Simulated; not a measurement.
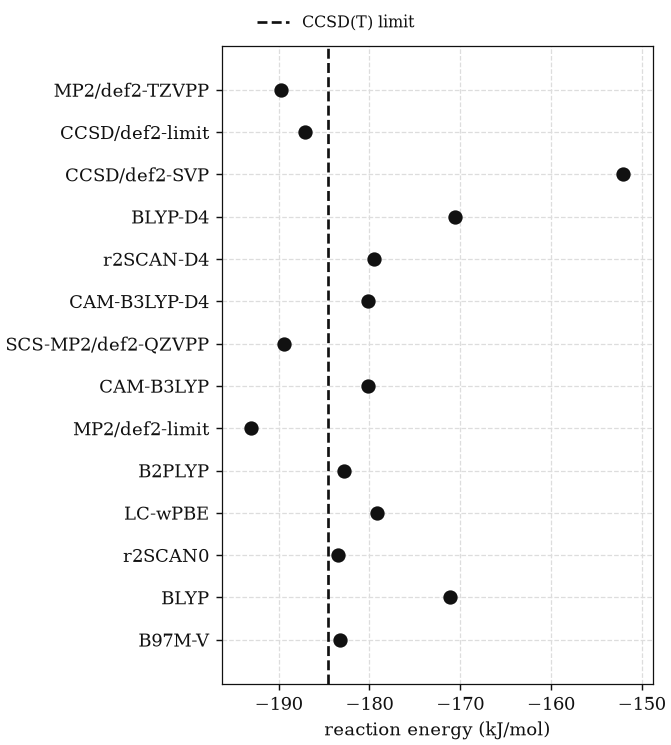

Electronic reaction energy of CH₅NOSi (OC1N[SiH2]1) → CH₅NOSi (O[SiH]1CN1) (SMILES in brackets) at several levels (functionals in def2-TZVPP unless a basis is named), isolated molecules at PBE0-D4 triple-zeta geometries, minima by their frequencies, no zero-point or thermal terms. The line is frozen-core CCSD(T) at the basis limit (MP2 extrapolated from triple and quadruple zeta, plus CCSD(T) less MP2 in a smaller set). B2PLYP holds a correlation term that converges slowly with the basis, so part of the distance to the limit is basis error. No dispersion term is added to CAM-B3LYP, B2PLYP, LC-wPBE, r2SCAN0 and BLYP. The distance of MP2/def2-TZVPP, CCSD/def2-SVP and SCS-MP2/def2-QZVPP to the limit includes basis error.

What do zero-point energy and temperature add?

Answer. Zero-point change 5.7 kJ/mol; at 298.15 K and 1 bar the CCSD(T) limit plus thermal terms gives an enthalpy of reaction of −178.9 and a free energy of −178.9 kJ/mol (harmonic PBE0-D4 modes, ideal gas).

What range do the values span, the line included?

Answer. From −193.0 kJ/mol (MP2/def2-limit) to −152.0 kJ/mol (CCSD/def2-SVP).
